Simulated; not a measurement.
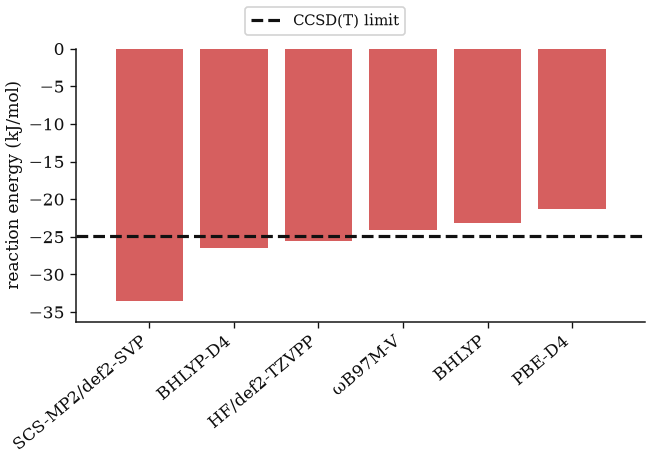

Electronic reaction energy of AlB₂H₅O (BB[O][AlH2]) + Si₂H₆O₂ (O[SiH](O)[SiH3]) → B₂H₄O (BBO) + AlSi₂H₇O₂ (O[SiH]([SiH3])[O][AlH2]) (SMILES in brackets) at several levels (functionals in def2-TZVPP unless a basis is named), isolated molecules at PBE0-D4 triple-zeta geometries, minima by their frequencies, no zero-point or thermal terms. The line is frozen-core CCSD(T) at the basis limit (MP2 extrapolated from triple and quadruple zeta, plus CCSD(T) less MP2 in a smaller set). No dispersion term is added to BHLYP. The distance of SCS-MP2/def2-SVP to the limit includes basis error.

Question: What do zero-point energy and temperature add?

Answer: Zero-point change 2.5 kJ/mol; at 298.15 K and 1 bar the CCSD(T) limit plus thermal terms gives an enthalpy of reaction of −22.2 and a free energy of −25.7 kJ/mol (harmonic PBE0-D4 modes, ideal gas).

Question: Give the values.

Answer:
| level | kJ/mol | less CCSD(T) limit |
| --- | --- | --- |
| SCS-MP2/def2-SVP | −33.6 | −8.7 |
| BHLYP-D4 | −26.5 | −1.5 |
| HF/def2-TZVPP | −25.5 | −0.6 |
| ωB97M-V | −24.1 | 0.9 |
| BHLYP | −23.2 | 1.7 |
| PBE-D4 | −21.3 | 3.6 |
| CCSD(T) limit | −24.9 | 0.0 |

Note: one conformer of each flexible molecule.
